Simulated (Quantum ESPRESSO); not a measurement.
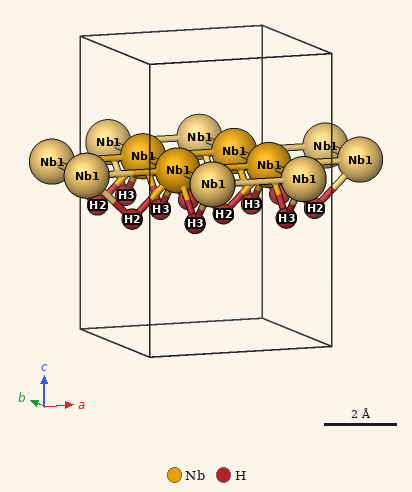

Fig. 1: The structure (ball-and-stick view of the 2 × 2 repeat of the cell, with the vacuum cut short, seen slightly off an axis; neighbours outside the cell are drawn fainter; atoms are numbered from 1 in the order of the input). An atom can appear more than once, as a periodic image.

# Run report: NbH₂, workfunction calculation (part 1 of 2)

NbH₂ (3 atoms in the cell), computed with Kohn-Sham DFT of a periodic cell, PBE, PseudoDojo 0.4.1 SR PBE standard, no spin polarisation (Quantum ESPRESSO 7.5).

## The program's output
```
This program is part of the open-source Quantum ESPRESSO suite
     for quantum simulation of materials; please cite
         "P. Giannozzi et al., J. Phys.:Condens. Matter 21 395502 (2009);
         "P. Giannozzi et al., J. Phys.:Condens. Matter 29 465901 (2017);
         "P. Giannozzi et al., J. Chem. Phys. 152 154105 (2020);
          URL
     in publications or presentations arising from this work. More details at

     Presently no symmetry can be used with electric field

     G-vector sticks info
     --------------------
     sticks:   dense  smooth     PW     G-vecs:    dense   smooth      PW
     Sum         697     697    213               131701   131701   21679

     Using Slab Decomposition

     bravais-lattice index     =            0
     lattice parameter (alat)  =       8.0000  a.u.
     unit-cell volume          =    1314.8180 (a.u.)^3
     number of atoms/cell      =            3
     number of atomic types    =            2
     number of electrons       =        15.00
     number of Kohn-Sham states=           13
     kinetic-energy cutoff     =      82.0000  Ry
     charge density cutoff     =     328.0000  Ry
     scf convergence threshold =      3.0E-09
     mixing beta               =       0.3000
     number of iterations used =            8  local-TF  mixing
     Exchange-correlation= PBE
                           (   1   4   3   4   0   0   0)

     celldm(1)=   8.000000  celldm(2)=   0.000000  celldm(3)=   0.000000
     celldm(4)=   0.000000  celldm(5)=   0.000000  celldm(6)=   0.000000

     crystal axes: (cart. coord. in units of alat)
               a(1) = (   0.645620   0.000000  -0.000000 )
               a(2) = (   0.000000   0.645620   0.000000 )
               a(3) = (  -0.000000   0.000000   6.160861 )

     reciprocal axes: (cart. coord. in units 2 pi/alat)
               b(1) = (  1.548898 -0.000000  0.000000 )
               b(2) = ( -0.000000  1.548898 -0.000000 )
               b(3) = (  0.000000 -0.000000  0.162315 )

     PseudoPot. # 1 for Nb read from file:
     Nb.upf
     Pseudo is Norm-conserving + core correction, Zval = 13.0
     Generated using ONCVPSP code by D. R. Hamann
     Using radial grid of 1680 points,  6 beta functions with:
                l(1) =   0
                l(2) =   0
                l(3) =   1
                l(4) =   1
                l(5) =   2
                l(6) =   2

     PseudoPot. # 2 for H  read from file:
     H.upf
     Pseudo is Norm-conserving, Zval =  1.0
     Generated using ONCVPSP code by D. R. Hamann
     Using radial grid of 1166 points,  3 beta functions with:
                l(1) =   0
                l(2) =   0
                l(3) =   1

     atomic species   valence    mass     pseudopotential
     Nb               13.00    92.90640     Nb( 1.00)
     H                 1.00     1.00800     H ( 1.00)

     No symmetry found

   Cartesian axes

     site n.     atom                  positions (alat units)
         1        Nb     tau(   1) = (   0.3228101   0.3228101   2.0503347  )
         2        H      tau(   2) = (   0.0000000   0.3228101   1.7420452  )
         3        H      tau(   3) = (   0.3228101   0.0000000   1.7420452  )

     number of k points=    52  Fermi-Dirac smearing, width (Ry)=  0.0037
                       cart. coord. in units 2pi/alat
        k(    1) = (   0.0000000   0.0000000   0.0000000), wk =   0.0200000
        k(    2) = (   0.0000000   0.1548898   0.0000000), wk =   0.0400000
        k(    3) = (   0.0000000   0.3097796   0.0000000), wk =   0.0400000
        k(    4) = (   0.0000000   0.4646695   0.0000000), wk =   0.0400000
        k(    5) = (   0.0000000   0.6195593   0.0000000), wk =   0.0400000
        k(    6) = (   0.0000000  -0.7744491   0.0000000), wk =   0.0200000
        k(    7) = (   0.1548898   0.0000000   0.0000000), wk =   0.0400000
        k(    8) = (   0.1548898   0.1548898   0.0000000), wk =   0.0400000
        k(    9) = (   0.1548898   0.3097796   0.0000000), wk =   0.0400000
        k(   10) = (   0.1548898   0.4646695   0.0000000), wk =   0.0400000
        k(   11) = (   0.1548898   0.6195593   0.0000000), wk =   0.0400000
        k(   12) = (   0.1548898  -0.7744491   0.0000000), wk =   0.0400000
        k(   13) = (   0.1548898  -0.6195593   0.0000000), wk =   0.0400000
        k(   14) = (   0.1548898  -0.4646695   0.0000000), wk =   0.0400000
        k(   15) = (   0.1548898  -0.3097796   0.0000000), wk =   0.0400000
        k(   16) = (   0.1548898  -0.1548898   0.0000000), wk =   0.0400000
        k(   17) = (   0.3097796   0.0000000   0.0000000), wk =   0.0400000
        k(   18) = (   0.3097796   0.1548898   0.0000000), wk =   0.0400000
        k(   19) = (   0.3097796   0.3097796   0.0000000), wk =   0.0400000
        k(   20) = (   0.3097796   0.4646695   0.0000000), wk =   0.0400000
        k(   21) = (   0.3097796   0.6195593   0.0000000), wk =   0.0400000
        k(   22) = (   0.3097796  -0.7744491   0.0000000), wk =   0.0400000
        k(   23) = (   0.3097796  -0.6195593   0.0000000), wk =   0.0400000
        k(   24) = (   0.3097796  -0.4646695   0.0000000), wk =   0.0400000
        k(   25) = (   0.3097796  -0.3097796   0.0000000), wk =   0.0400000
        k(   26) = (   0.3097796  -0.1548898   0.0000000), wk =   0.0400000
        k(   27) = (   0.4646695   0.0000000   0.0000000), wk =   0.0400000
        k(   28) = (   0.4646695   0.1548898   0.0000000), wk =   0.0400000
        k(   29) = (   0.4646695   0.3097796   0.0000000), wk =   0.0400000
        k(   30) = (   0.4646695   0.4646695   0.0000000), wk =   0.0400000
        k(   31) = (   0.4646695   0.6195593   0.0000000), wk =   0.0400000
        k(   32) = (   0.4646695  -0.7744491   0.0000000), wk =   0.0400000
        k(   33) = (   0.4646695  -0.6195593   0.0000000), wk =   0.0400000
        k(   34) = (   0.4646695  -0.4646695   0.0000000), wk =   0.0400000
        k(   35) = (   0.4646695  -0.3097796   0.0000000), wk =   0.0400000
        k(   36) = (   0.4646695  -0.1548898   0.0000000), wk =   0.0400000
        k(   37) = (   0.6195593   0.0000000   0.0000000), wk =   0.0400000
        k(   38) = (   0.6195593   0.1548898   0.0000000), wk =   0.0400000
        k(   39) = (   0.6195593   0.3097796   0.0000000), wk =   0.0400000
        k(   40) = (   0.6195593   0.4646695   0.0000000), wk =   0.0400000
        k(   41) = (   0.6195593   0.6195593   0.0000000), wk =   0.0400000
        k(   42) = (   0.6195593  -0.7744491   0.0000000), wk =   0.0400000
        k(   43) = (   0.6195593  -0.6195593   0.0000000), wk =   0.0400000
        k(   44) = (   0.6195593  -0.4646695   0.0000000), wk =   0.0400000
        k(   45) = (   0.6195593  -0.3097796   0.0000000), wk =   0.0400000
        k(   46) = (   0.6195593  -0.1548898   0.0000000), wk =   0.0400000
        k(   47) = (  -0.7744491   0.0000000   0.0000000), wk =   0.0200000
        k(   48) = (  -0.7744491   0.1548898   0.0000000), wk =   0.0400000
        k(   49) = (  -0.7744491   0.3097796   0.0000000), wk =   0.0400000
        k(   50) = (  -0.7744491   0.4646695   0.0000000), wk =   0.0400000
        k(   51) = (  -0.7744491   0.6195593   0.0000000), wk =   0.0400000
        k(   52) = (  -0.7744491  -0.7744491   0.0000000), wk =   0.0200000

     Dense  grid:   131701 G-vectors     FFT dimensions: (  30,  30, 288)

     Initial potential from superposition of free atoms

     starting charge      14.9977, renormalised to      15.0000

     negative rho (up, down):  1.597E-05 0.000E+00

     Adding external electric field

     Computed dipole along edir(3) :
        Dipole                0.0007 Ry au,          0.0018 Debye
        Dipole field          0.0000 Ry au,

        Potential amp.       -0.0007 Ry
        Total length         47.3992 bohr

     Starting wfcs are   12 randomized atomic wfcs +    1 random wfcs

     Self-consistent Calculation

     iteration #  1     ecut=    82.00 Ry     beta= 0.30
     Davidson diagonalization with overlap
     ethr =  1.00E-02,  avg # of iterations =  5.8

     Adding external electric field

     Computed dipole along edir(3) :
        Dipole                0.0036 Ry au,          0.0091 Debye
        Dipole field          0.0000 Ry au,

        Potential amp.       -0.0033 Ry
        Total length         47.3992 bohr

     total energy              =    -126.83109923 Ry
     estimated scf accuracy    <       0.53355566 Ry

     iteration #  2     ecut=    82.00 Ry     beta= 0.30
     Davidson diagonalization with overlap
     ethr =  3.56E-03,  avg # of iterations =  1.0

     Adding external electric field

     Computed dipole along edir(3) :
        Dipole                0.0121 Ry au,          0.0307 Debye
        Dipole field          0.0001 Ry au,

        Potential amp.       -0.0110 Ry
        Total length         47.3992 bohr

     total energy              =    -126.73966503 Ry
     estimated scf accuracy    <       0.28265045 Ry

     iteration #  3     ecut=    82.00 Ry     beta= 0.30
     Davidson diagonalization with overlap
     ethr =  1.88E-03,  avg # of iterations =  2.0

     Adding external electric field

     Computed dipole along edir(3) :
        Dipole                0.0120 Ry au,          0.0306 Debye
        Dipole field          0.0001 Ry au,

        Potential amp.       -0.0109 Ry
        Total length         47.3992 bohr

     total energy              =    -126.78054574 Ry
     estimated scf accuracy    <       0.01078204 Ry

     iteration #  4     ecut=    82.00 Ry     beta= 0.30
     Davidson diagonalization with overlap
     ethr =  7.19E-05,  avg # of iterations =  7.2

     Adding external electric field

     Computed dipole along edir(3) :
        Dipole                0.0164 Ry au,          0.0418 Debye
        Dipole field          0.0002 Ry au,

        Potential amp.       -0.0149 Ry
        Total length         47.3992 bohr

     total energy              =    -126.78074762 Ry
     estimated scf accuracy    <       0.00419933 Ry

     iteration #  5     ecut=    82.00 Ry     beta= 0.30
     Davidson diagonalization with overlap
     ethr =  2.80E-05,  avg # of iterations =  2.4

     Adding external electric field

     Computed dipole along edir(3) :
        Dipole                0.0181 Ry au,          0.0460 Debye
        Dipole field          0.0002 Ry au,

        Potential amp.       -0.0164 Ry
        Total length         47.3992 bohr

     total energy              =    -126.78081028 Ry
     estimated scf accuracy    <       0.00136303 Ry

     iteration #  6     ecut=    82.00 Ry     beta= 0.30
     Davidson diagonalization with overlap
     ethr =  9.09E-06,  avg # of iterations =  4.0

     Adding external electric field

     Computed dipole along edir(3) :
        Dipole                0.0280 Ry au,          0.0711 Debye
        Dipole field          0.0003 Ry au,

        Potential amp.       -0.0254 Ry
        Total length         47.3992 bohr

     total energy              =    -126.78044445 Ry
     estimated scf accuracy    <       0.00117756 Ry

     iteration #  7     ecut=    82.00 Ry     beta= 0.30
     Davidson diagonalization with overlap
     c_bands:  1 eigenvalues not converged
     c_bands:  1 eigenvalues not converged
     ethr =  7.85E-06,  avg # of iterations =  6.3

     Adding external electric field

     Computed dipole along edir(3) :
        Dipole                0.0290 Ry au,          0.0737 Debye
        Dipole field          0.0003 Ry au,

        Potential amp.       -0.0263 Ry
        Total length         47.3992 bohr

     total energy              =    -126.78046306 Ry
     estimated scf accuracy    <       0.00063762 Ry

     iteration #  8     ecut=    82.00 Ry     beta= 0.30
     Davidson diagonalization with overlap
     ethr =  4.25E-06,  avg # of iterations =  1.1

     negative rho (up, down):  2.898E-03 0.000E+00

     Adding external electric field

     Computed dipole along edir(3) :
        Dipole                0.0377 Ry au,          0.0957 Debye
        Dipole field          0.0004 Ry au,

        Potential amp.       -0.0341 Ry
        Total length         47.3992 bohr

     total energy              =    -126.78047222 Ry
     estimated scf accuracy    <       0.00041164 Ry

     iteration #  9     ecut=    82.00 Ry     beta= 0.30
     Davidson diagonalization with overlap
     ethr =  2.74E-06,  avg # of iterations =  6.2

     negative rho (up, down):  2.761E-03 0.000E+00

     Adding external electric field

     Computed dipole along edir(3) :
        Dipole                0.0386 Ry au,          0.0981 Debye
        Dipole field          0.0004 Ry au,

        Potential amp.       -0.0350 Ry
        Total length         47.3992 bohr

     total energy              =    -126.78046573 Ry
     estimated scf accuracy    <       0.00039397 Ry

     iteration # 10     ecut=    82.00 Ry     beta= 0.30
     Davidson diagonalization with overlap
     ethr =  2.63E-06,  avg # of iterations =  1.0

     negative rho (up, down):  4.726E-03 0.000E+00

     Adding external electric field

     Computed dipole along edir(3) :
        Dipole                0.0414 Ry au,          0.1052 Debye
        Dipole field          0.0004 Ry au,

        Potential amp.       -0.0375 Ry
        Total length         47.3992 bohr

     total energy              =    -126.78044844 Ry
     estimated scf accuracy    <       0.00019223 Ry

     iteration # 11     ecut=    82.00 Ry     beta= 0.30
     Davidson diagonalization with overlap
     ethr =  1.28E-06,  avg # of iterations =  7.8

     negative rho (up, down):  3.027E-03 0.000E+00

     Adding external electric field

     Computed dipole along edir(3) :
        Dipole                0.0340 Ry au,          0.0863 Debye
        Dipole field          0.0003 Ry au,

        Potential amp.       -0.0308 Ry
        Total length         47.3992 bohr

     total energy              =    -126.78042828 Ry
     estimated scf accuracy    <       0.00006212 Ry

     iteration # 12     ecut=    82.00 Ry     beta= 0.30
     Davidson diagonalization with overlap
     ethr =  4.14E-07,  avg # of iterations =  6.0

     negative rho (up, down):  1.178E-03 0.000E+00

     Adding external electric field

     Computed dipole along edir(3) :
        Dipole                0.0218 Ry au,          0.0553 Debye
        Dipole field          0.0002 Ry au,

        Potential amp.       -0.0197 Ry
        Total length         47.3992 bohr

     total energy              =    -126.78040620 Ry
     estimated scf accuracy    <       0.00003553 Ry

     iteration # 13     ecut=    82.00 Ry     beta= 0.30
     Davidson diagonalization with overlap
     ethr =  2.37E-07,  avg # of iterations =  7.2

     negative rho (up, down):  3.666E-04 0.000E+00

     Adding external electric field

     Computed dipole along edir(3) :
        Dipole                0.0162 Ry au,          0.0411 Debye
        Dipole field          0.0002 Ry au,

        Potential amp.       -0.0146 Ry
        Total length         47.3992 bohr

     total energy              =    -126.78040635 Ry
     estimated scf accuracy    <       0.00000592 Ry

     iteration # 14     ecut=    82.00 Ry     beta= 0.30
     Davidson diagonalization with overlap
     ethr =  3.94E-08,  avg # of iterations =  6.8

     negative rho (up, down):  3.983E-04 0.000E+00

     Adding external electric field

     Computed dipole along edir(3) :
        Dipole                0.0125 Ry au,          0.0317 Debye
        Dipole field          0.0001 Ry au,

        Potential amp.       -0.0113 Ry
        Total length         47.3992 bohr

     total energy              =    -126.78040800 Ry
     estimated scf accuracy    <       0.00000670 Ry

     iteration # 15     ecut=    82.00 Ry     beta= 0.30
     Davidson diagonalization with overlap
     ethr =  3.94E-08,  avg # of iterations =  5.7

     negative rho (up, down):  1.226E-04 0.000E+00

     Adding external electric field

     Computed dipole along edir(3) :
        Dipole                0.0122 Ry au,          0.0310 Debye
        Dipole field          0.0001 Ry au,

        Potential amp.       -0.0111 Ry
        Total length         47.3992 bohr

     total energy              =    -126.78040673 Ry
     estimated scf accuracy    <       0.00000239 Ry

     iteration # 16     ecut=    82.00 Ry     beta= 0.30
     Davidson diagonalization with overlap
     ethr =  1.59E-08,  avg # of iterations =  5.4

     negative rho (up, down):  2.104E-04 0.000E+00

     Adding external electric field

     Computed dipole along edir(3) :
        Dipole                0.0122 Ry au,          0.0309 Debye
        Dipole field          0.0001 Ry au,

        Potential amp.       -0.0110 Ry
        Total length         47.3992 bohr

     total energy              =    -126.78040727 Ry
     estimated scf accuracy    <       0.00000186 Ry

     iteration # 17     ecut=    82.00 Ry     beta= 0.30
     Davidson diagonalization with overlap
     ethr =  1.24E-08,  avg # of iterations =  3.7

     negative rho (up, down):  1.303E-04 0.000E+00

     Adding external electric field

     Computed dipole along edir(3) :
        Dipole                0.0126 Ry au,          0.0321 Debye
        Dipole field          0.0001 Ry au,

        Potential amp.       -0.0115 Ry
        Total length         47.3992 bohr

     total energy              =    -126.78040790 Ry
     estimated scf accuracy    <       0.00000020 Ry

     iteration # 18     ecut=    82.00 Ry     beta= 0.30
     Davidson diagonalization with overlap
     ethr =  1.30E-09,  avg # of iterations =  1.7

     negative rho (up, down):  9.227E-05 0.000E+00

     Adding external electric field

     Computed dipole along edir(3) :
        Dipole                0.0129 Ry au,          0.0328 Debye
        Dipole field          0.0001 Ry au,

        Potential amp.       -0.0117 Ry
        Total length         47.3992 bohr

     total energy              =    -126.78040878 Ry
     estimated scf accuracy    <       0.00000009 Ry

     iteration # 19     ecut=    82.00 Ry     beta= 0.30
     Davidson diagonalization with overlap
     ethr =  6.03E-10,  avg # of iterations =  1.5

     negative rho (up, down):  9.009E-05 0.000E+00

     Adding external electric field

     Computed dipole along edir(3) :
        Dipole                0.0133 Ry au,          0.0338 Debye
        Dipole field          0.0001 Ry au,

        Potential amp.       -0.0121 Ry
        Total length         47.3992 bohr

     total energy              =    -126.78040901 Ry
     estimated scf accuracy    <       0.00000006 Ry

     iteration # 20     ecut=    82.00 Ry     beta= 0.30
     Davidson diagonalization with overlap
     ethr =  3.84E-10,  avg # of iterations =  2.6

     negative rho (up, down):  6.175E-05 0.000E+00

     Adding external electric field

     Computed dipole along edir(3) :
        Dipole                0.0134 Ry au,          0.0341 Debye
        Dipole field          0.0001 Ry au,

        Potential amp.       -0.0122 Ry
        Total length         47.3992 bohr

     total energy              =    -126.78040892 Ry
     estimated scf accuracy    <       0.00000001 Ry
```

Time and hardware: the Quantum ESPRESSO run behind this took 4.9 min on one thread of Arm Neoverse V2. The host was shared with other jobs.
